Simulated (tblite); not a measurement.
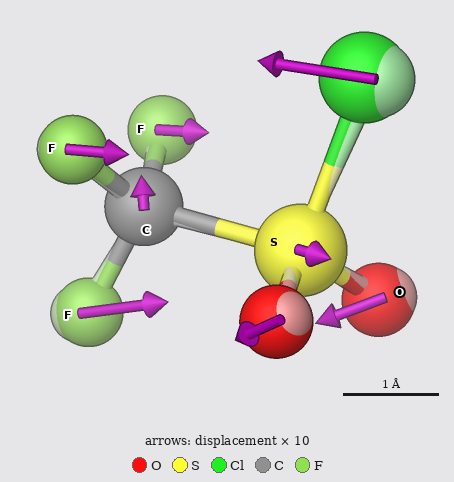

A relaxation of CF$_{3}$SO$_{2}$Cl. The starting structure is drawn faded, the final one solid; purple arrows show the displacements, magnified 10 times. The two geometries are superimposed by the best rigid fit.

The picture is a ball-and-stick view, seen at a tilt.

These are results of tblite, GFN2-xTB geometry optimisation, gas phase, not measurements. 

> Describe the change and its energy.

The atom that moves furthest after the best rigid fit is the Cl atom (0.14 Å). Largest moves by element: Cl 0.14 Å, F 0.11 Å, O 0.08 Å, S 0.05 Å, C 0.04 Å. Among the contacts that change: C–S 1.816 → 1.874 Å, Cl–S 2.061 → 2.005 Å, O–S 1.468 → 1.417 Å, C–F 1.366 → 1.319 Å. Bond angles that change, for instance: Cl–S–C 106.1° → 100.1°, S–C–F 113.3° → 107.7°, O–S–Cl 103.6° → 109.2°. The energy falls by 9.96 kcal/mol in 27 geometry steps.
